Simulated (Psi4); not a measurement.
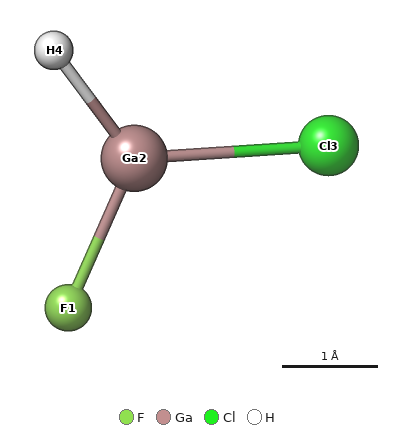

Fig. 1: The input geometry (ball-and-stick view, seen at an oblique angle; atoms are numbered from 1 in the order of the input). Sticks mark near contacts.

GaHClF: single-point calculation

- system: GaHClF, SMILES [F][GaH][Cl]
- method: SCS(N)-MP2/def2-TZVPP, RHF, ZORA (Psi4 1.11)

The geometry comes from this level: PBE0-D4/def2-TZVP.

Output
```
Psi4 1.11 release

Relativistic analytic gradients are not implemented yet, re-routing to finite differences.

   => Loading Basis Set <=

    Name: DEF2-TZVPP
    Role: ORBITAL
    Keyword: BASIS

         ---------------------------------------------------------
                                   SCF
                              RHF Reference
                        1 Threads,   1525 MiB Core
         ---------------------------------------------------------

  ==> Geometry <==

    Molecular point group: c1
    Full point group: C1

    Geometry (in Angstrom), charge = 0, multiplicity = 1:

       Center              X                  Y                   Z               Mass
    ------------   -----------------  -----------------  -----------------  -----------------
         F           -1.686800000000     0.040400000000     0.266300000000    18.998403162730
         GA           0.024200000000     0.133600000000    -0.059000000000    68.925573500000
         CL           1.066200000000    -1.658900000000     0.391700000000    34.968852682000
         H            0.652000000000     1.424600000000    -0.619400000000     1.007825032230

  Running in c1 symmetry.

  Rotational constants: A =      0.42906  B =      0.10414  C =      0.08381 [cm^-1]
  Rotational constants: A =  12862.93482  B =   3122.11502  C =   2512.45051 [MHz]
  Nuclear repulsion =  256.152621511389611

  Charge       = 0
  Multiplicity = 1
  Electrons    = 58
  Nalpha       = 29
  Nbeta        = 29

  ==> Algorithm <==

  SCF Algorithm Type is PK.
  DIIS enabled.
  MOM disabled.
  Fractional occupation disabled.
  Guess Type is SAD.
  Energy threshold   = 1.00e-08
  Density threshold  = 1.00e-08
  Integral threshold = 1.00e-12

  ==> Primary Basis <==

  Basis Set: DEF2-TZVPP
    Blend: DEF2-TZVPP
    Number of shells: 47
    Number of basis functions: 135
    Number of Cartesian functions: 154
    Spherical Harmonics?: true
    Max angular momentum: 3

  ==> Integral Setup <==

  Using in-core PK algorithm.
   Calculation information:
      Number of atoms:                   4
      Number of AO shells:              47
      Number of primitives:             93
      Number of atomic orbitals:       154
      Number of basis functions:       135

      Integral cutoff                 1.00e-12
      Number of threads:                 1

  Performing in-core PK
  Using 84281580 doubles for integral storage.
  We computed 514810 shell quartets total.
  Whereas there are 636756 unique shell quartets.

  ==> DiskJK: Disk-Based J/K Matrices <==

    J tasked:                  Yes
    K tasked:                  Yes
    wK tasked:                  No
    Memory [MiB]:             1144
    Schwarz Cutoff:          1E-12

 OEINTS: Using relativistic (ZORA) kinetic integrals.

        ____  ____  ___  ___
       /_  / / __ \/ _ \/ _ |
        / /_/ /_/ / , _/ __ |
       /___/\____/_/|_/_/ |_|
      ========================

  ==> ZORA Details <==
    Total number of grid points: 949245
    Total number of batches: 6377
    Using 1 thread(s)

  Minimum eigenvalue in the overlap matrix is 5.1259159028E-03.
  Reciprocal condition number of the overlap matrix is 1.1832220387E-03.
    Using symmetric orthogonalization.

  ==> Pre-Iterations <==

  SCF Guess: Superposition of Atomic Densities via on-the-fly atomic UHF (no occupation information).

   -------------------------
    Irrep   Nso     Nmo
   -------------------------
     A        135     135
   -------------------------
    Total     135     135
   -------------------------

  ==> Iterations <==

                        Total Energy        Delta E     RMS |[F,P]|

   @RHF iter SAD: -2507.98884808229423   -2.50799e+03   0.00000e+00
   @RHF iter   1: -2510.87751960802507   -2.51088e+03   2.20309e-02 ADIIS+DIIS
   @RHF iter   2: -2510.87751960802507    0.00000e+00   2.70710e-02 EDIIS+DIIS
   @RHF iter   3: -2512.47110453427786   -1.59358e+00   1.22335e-03 EDIIS+DIIS
   @RHF iter   4: -2512.47952046412456   -8.41593e-03   2.94861e-04 ADIIS+DIIS
   @RHF iter   5: -2512.48011958881580   -5.99125e-04   1.14891e-04 ADIIS+DIIS
   @RHF iter   6: -2512.48021675734071   -9.71685e-05   2.41036e-05 DIIS
   @RHF iter   7: -2512.48022395026101   -7.19292e-06   8.86958e-06 DIIS
   @RHF iter   8: -2512.48022503353468   -1.08327e-06   2.79747e-06 DIIS
   @RHF iter   9: -2512.48022522605925   -1.92525e-07   1.00112e-06 DIIS
   @RHF iter  10: -2512.48022524591443   -1.98552e-08   3.72383e-07 DIIS
   @RHF iter  11: -2512.48022524722910   -1.31467e-09   5.99984e-08 DIIS
   @RHF iter  12: -2512.48022524728958   -6.04814e-11   1.51191e-08 DIIS
   @RHF iter  13: -2512.48022524729458   -5.00222e-12   7.19471e-09 Converged
  Energy and wave function converged.

  ==> Post-Iterations <==

    Orbital Energies [Eh]
    ---------------------

    Doubly Occupied:

       1A   -388.539350     2A   -105.631184     3A    -49.447474
       4A    -43.034740     5A    -43.031012     6A    -43.030210
       7A    -26.298955     8A    -10.633461     9A     -8.042355
      10A     -8.041425    11A     -8.041317    12A     -6.626284
      13A     -4.601938    14A     -4.596231    15A     -4.594668
      16A     -1.536265    17A     -1.240926    18A     -1.235877
      19A     -1.232314    20A     -1.231273    21A     -1.226104
      22A     -1.085073    23A     -0.677499    24A     -0.618455
      25A     -0.610965    26A     -0.567219    27A     -0.497189
      28A     -0.477100    29A     -0.466812

    Virtual:

      30A      0.045305    31A      0.089921    32A      0.129686
      33A      0.200464    34A      0.237729    35A      0.282839
      36A      0.306529    37A      0.308596    38A      0.313700
      39A      0.338295    40A      0.350956    41A      0.383806
      42A      0.456650    43A      0.516355    44A      0.545025
      45A      0.560390    46A      0.624687    47A      0.633878
      48A      0.672093    49A      0.715040    50A      0.742351
      51A      0.769312    52A      0.798400    53A      0.840496
      54A      0.903945    55A      0.967520    56A      0.969068
      57A      1.005568    58A      1.021567    59A      1.054938
      60A      1.110780    61A      1.132953    62A      1.165137
      63A      1.191283    64A      1.202016    65A      1.237263
      66A      1.314732    67A      1.353657    68A      1.362269
      69A      1.504568    70A      1.532782    71A      1.636372
      72A      2.093977    73A      2.105239    74A      2.169339
      75A      2.205826    76A      2.228607    77A      2.336536
      78A      2.359078    79A      2.396060    80A      2.408682
      81A      2.413119    82A      2.438076    83A      2.459541
      84A      2.487081    85A      2.521390    86A      2.551983
      87A      2.570991    88A      2.585713    89A      2.587772
      90A      2.614771    91A      2.662850    92A      2.744720
      93A      2.793780    94A      2.851306    95A      2.943869
      96A      2.973252    97A      3.189265    98A      3.543240
      99A      3.553775   100A      3.612523   101A      3.766414
     102A      3.794133   103A      3.818124   104A      3.884324
     105A      4.003512   106A      4.172209   107A      4.190825
     108A      4.298480   109A      4.344056   110A      4.428998
     111A      4.666186   112A      4.830827   113A      5.869170
     114A      7.431409   115A      7.432097   116A      7.434644
     117A      7.443259   118A      7.446319   119A      7.476954
     120A      7.507439   121A      8.661600   122A      8.668862
     123A      8.742968   124A      8.771562   125A      8.800570
     126A      8.934528   127A      8.955036   128A      9.150993
     129A      9.220615   130A      9.432200   131A     11.453366
     132A     11.476706   133A     11.790472   134A     25.482578
     135A     58.241927

    Final Occupation by Irrep:
              A
    DOCC [    29 ]
    NA   [    29 ]
    NB   [    29 ]

  @RHF Final Energy: -2512.48022524728503

   => Energetics <=

    Nuclear Repulsion Energy =            256.1526215113896114
    One-Electron Energy =               -4003.4783398160825527
    Two-Electron Energy =                1234.8454930574084756
    Total Energy =                      -2512.4802252472845794

Computation Completed

Properties will be evaluated at   0.000000,   0.000000,   0.000000 [a0]

Properties computed using the SCF density matrix

 Multipole Moments:

 ------------------------------------------------------------------------------------
     Multipole            Electronic (a.u.)      Nuclear  (a.u.)        Total (a.u.)
 ------------------------------------------------------------------------------------

 L = 1.  Multiply by 2.5417464519 to convert [e a0] to [Debye]
 Dipole X            :         -7.6400707            8.2135056            0.5734349
 Dipole Y            :         42.7376498          -42.0870354            0.6506144
 Dipole Z            :        -12.8120800           12.4857985           -0.3262815
 Magnitude           :                                                    0.9265994

 ------------------------------------------------------------------------------------

	total time  =         15 seconds =       0.25 minutes
 MINTS: Wrapper to libmints.

   Calculation information:
      Number of threads:                 1
      Number of atoms:                   4
      Number of AO shells:              47
      Number of SO shells:              47
      Number of primitives:             93
      Number of atomic orbitals:       154
      Number of basis functions:       135

      Number of irreps:                  1
      Integral cutoff                 1.00e-12
      Number of functions per irrep: [ 135 ]

 OEINTS: Overlap, kinetic, potential, dipole, and quadrupole integrals
         stored in file 35.

      Computing two-electron integrals...done
      Computed 33347814 non-zero two-electron integrals.
        Stored in file 33.

  Module OCC Options:
  ----------------------------------------------------------------------------
  ACTIVE                        => (empty)
  BASIS_RELATIVISTIC            => (empty)
  BENCH                         => (empty)
  CACHELEVEL                    => (empty)
  CCL_ENERGY                    => (empty)
  CC_MAXITER                    => (empty)
  CC_TYPE                       => (empty)
  CEPA_OS_SCALE                 => (empty)
  CEPA_SOS_SCALE                => (empty)
  CEPA_SS_SCALE                 => (empty)
  CEPA_TYPE                     => (empty)
  CI_TYPE                       => (empty)
  CUBEPROP_BASIS_FUNCTIONS      => (empty)
  CUBEPROP_FILEPATH             => (empty)
  CUBEPROP_ISOCONTOUR_THRESHOLD => (empty)
  CUBEPROP_ORBITALS             => (empty)
  CUBEPROP_TASKS                => (empty)
  CUBIC_BASIS_TOLERANCE         => (empty)
  CUBIC_BLOCK_MAX_POINTS        => (empty)
  CUBIC_GRID_OVERAGE            => (empty)
  CUBIC_GRID_SPACING            => (empty)
  CUTOFF                        => (empty)
  DDX                           => (empty)
  DEBUG                         => (empty)
  DERTYPE                       => (empty)
  DF_BASIS_CC                   => (empty)
  DIE_IF_NOT_CONVERGED          => (empty)
  DIIS_MAX_VECS                 => (empty)
  DIIS_MIN_VECS                 => (empty)
  DKH_ORDER                     => (empty)
  DOCC                          => (empty)
  DO_DIIS                       => (empty)
  DO_LEVEL_SHIFT                => (empty)
  DO_SCS                        => (empty)
  DO_SOS                        => (empty)
  E3_SCALE                      => (empty)
  EA_POLES                      => (empty)
  EKT_EA                        => (empty)
  EKT_IP                        => (empty)
  EP_EA_POLES                   => (empty)
  EP_IP_POLES                   => (empty)
  EP_MAXITER                    => (empty)
  EXTERNAL_POTENTIAL_SYMMETRY   => (empty)
  E_CONVERGENCE                 => 1e-06           !
  FREEZE_CORE                   => -2              !
  FREEZE_CORE_POLICY            => (empty)
  FROZEN_DOCC                   => (empty)
  FROZEN_UOCC                   => (empty)
  INTEGRAL_PACKAGE              => (empty)
  IP_POLES                      => (empty)
  LEVEL_SHIFT                   => (empty)
  LITERAL_CFOUR                 => (empty)
  LS_THC_BASIS_TOLERANCE        => (empty)
  LS_THC_DF                     => (empty)
  LS_THC_PRUNING_SCHEME         => (empty)
  LS_THC_RADIAL_POINTS          => (empty)
  LS_THC_SPHERICAL_POINTS       => (empty)
  LS_THC_S_EPSILON              => (empty)
  LS_THC_WEIGHTS_TOLERANCE      => (empty)
  MAT_NUM_COLUMN_PRINT          => (empty)
  MAX_MOGRAD_CONVERGENCE        => (empty)
  MAX_RADIAL_MOMENT             => (empty)
  MBIS_D_CONVERGENCE            => (empty)
  MBIS_MAXITER                  => (empty)
  MBIS_PRUNING_SCHEME           => (empty)
  MBIS_RADIAL_POINTS            => (empty)
  MBIS_SPHERICAL_POINTS         => (empty)
  MOGRAD_DAMPING                => (empty)
  MOLDEN_WITH_VIRTUAL           => (empty)
  MO_MAXITER                    => (empty)
  MO_READ                       => (empty)
  MO_STEP_MAX                   => (empty)
  MO_WRITE                      => (empty)
  MP2_OS_SCALE                  => (empty)
  MP2_SOS_SCALE                 => (empty)
  MP2_SOS_SCALE2                => (empty)
  MP2_SS_SCALE                  => (empty)
  MP2_TYPE                      => (empty)
  MP_TYPE                       => (empty)
  NAT_ORBS                      => (empty)
  NUM_FROZEN_DOCC               => (empty)
  NUM_FROZEN_UOCC               => (empty)
  NUM_GPUS                      => (empty)
  OCC_ORBS_PRINT                => (empty)
  OEPROP                        => (empty)
  OPT_METHOD                    => (empty)
  ORBITAL_OPTIMIZER_PACKAGE     => OOO             !
  ORB_OPT                       => FALSE           !
  ORB_RESP_SOLVER               => (empty)
  ORTH_TYPE                     => (empty)
  OS_SCALE                      => (empty)
  PARENT_SYMMETRY               => (empty)
  PCG_BETA_TYPE                 => (empty)
  PCG_CONVERGENCE               => (empty)
  PCG_MAXITER                   => (empty)
  PCM                           => (empty)
  PE                            => (empty)
  PRINT                         => (empty)
  PRINT_NOONS                   => (empty)
  PROPERTIES                    => (empty)
  PROPERTIES_ORIGIN             => (empty)
  PUREAM                        => TRUE            !
  QC_MODULE                     => (empty)
  RAS1                          => (empty)
  RAS2                          => (empty)
  RAS3                          => (empty)
  RAS4                          => (empty)
  RELATIVISTIC                  => ZORA            !
  RELAXED                       => (empty)
  REMP_A                        => (empty)
  RESTRICTED_DOCC               => (empty)
  RESTRICTED_UOCC               => (empty)
  RMS_MOGRAD_CONVERGENCE        => (empty)
  R_CONVERGENCE                 => (empty)
  SCF_TYPE                      => PK              !
  SCREENING                     => (empty)
  SCS_TYPE                      => (empty)
  SOCC                          => (empty)
  SOS_TYPE                      => (empty)
  SPIN_SCALE_TYPE               => SCSN            !
  SS_SCALE                      => (empty)
  SYMMETRIZE                    => (empty)
  TPDM_ABCD_TYPE                => (empty)
  WFN                           => (empty)
  WFN_TYPE                      => OMP2            !
  WRITER_FILE_LABEL             => (empty)
  ZORA_BASIS_TOLERANCE          => (empty)
  ZORA_NR_DEBUG                 => (empty)
  ZORA_PRUNING_SCHEME           => (empty)
  ZORA_RADIAL_POINTS            => (empty)
  ZORA_SPHERICAL_POINTS         => (empty)

 ==============================================================================
 ==============================================================================
 ==============================================================================

                             MP2

 ==============================================================================
 ==============================================================================
 ==============================================================================

	MO spaces per irreps...

	IRREP   FC    OCC   VIR  FV
	==============================
	   A     6    23   106    0
	==============================

	Memory is   1600 MB
	Cost of iabc is    256 MB
	Cost of abcd is    960 MB
	Switching to the incore algorithm for iabc..
	Switching to the incore algorithm for abcd..

	Computing MP2 energy using SCF MOs (Canonical MP2)...
	==============================================================================
	Nuclear Repulsion Energy (a.u.)    :   256.15262151138961
	SCF Energy (a.u.)                  : -2512.48022524728503
	REF Energy (a.u.)                  : -2512.48022524728503
	Alpha-Alpha Contribution (a.u.)    :    -0.14192589139844
	Alpha-Beta Contribution (a.u.)     :    -0.70474378113618
	Beta-Beta Contribution (a.u.)      :    -0.14192589139844
	Scaled_SS Correlation Energy (a.u.):    -0.09461726093230
	Scaled_OS Correlation Energy (a.u.):    -0.84569253736341
	SCS-MP2 Total Energy (a.u.)        : -2513.42053504558044
	SOS-MP2 Total Energy (a.u.)        : -2513.32591778464848
	SCSN-MP2 Total Energy (a.u.)       : -2512.97980438500736
	SCS-MP2-VDW Total Energy (a.u.)    : -2513.52422317853780
	SOS-PI-MP2 Total Energy (a.u.)     : -2513.46686654087580
	MP2 Correlation Energy (a.u.)      :    -0.98859556393307
	MP2 Total Energy (a.u.)            : -2513.46882081121794
	==============================================================================

	total time  =          4 seconds =       0.07 minutes

    Psi4 run time: 0:00:20.09
```

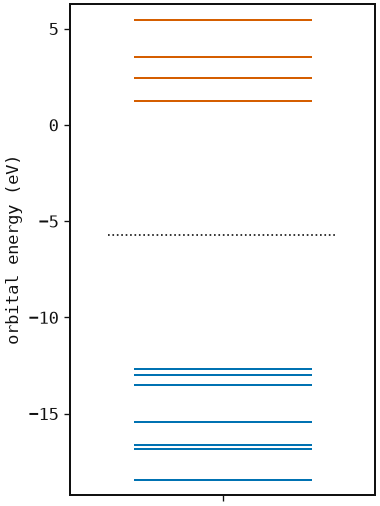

Fig. 2: Orbital energies near the frontier (SCF reference); the dotted line parts filled from empty levels, and levels within 0.02 eV of each other stand side by side. Highest filled −12.70 eV, lowest empty 1.23 eV, 13.93 eV apart.

The run was set up as follows.

Input (input.in)
```
memory 1600 MB

molecule {
  0 1
  F     -1.686800     0.040400     0.266300
  Ga     0.024200     0.133600    -0.059000
  Cl     1.066200    -1.658900     0.391700
  H      0.652000     1.424600    -0.619400
  units angstrom
  no_reorient
  no_com
}

set basis def2-TZVPP
set reference rhf
set scf_type pk
set freeze_core -2
set orbital_optimizer_package ooo
set puream true
set relativistic zora

result, w = energy("scs(n)-mp2", return_wfn=True)
```

Launch command:
```bash
psi4 -i input.in -o input.out -n 1
```

Results in brief

| quantity | value |
| --- | --- |
| outcome | converged |
| total energy | −2512.979804 hartree |
| SCF energy | −2512.480225 hartree |
| MP2 energy | −2513.468821 hartree |
| correlation energy | −0.499579 hartree |
| basis functions | 135 |
| HOMO of the SCF reference | −12.70 eV |
| LUMO of the SCF reference | 1.23 eV |
| hardware | 1 thread of AMD EPYC (Zen 5), 16 GiB of memory available, shared host |
| wall time | 21 s |
| peak memory | 1.1 GiB |

Settings noted for this run: orbital_optimizer_package set to ooo; freeze_core set to -2 (from true); puream set to true.
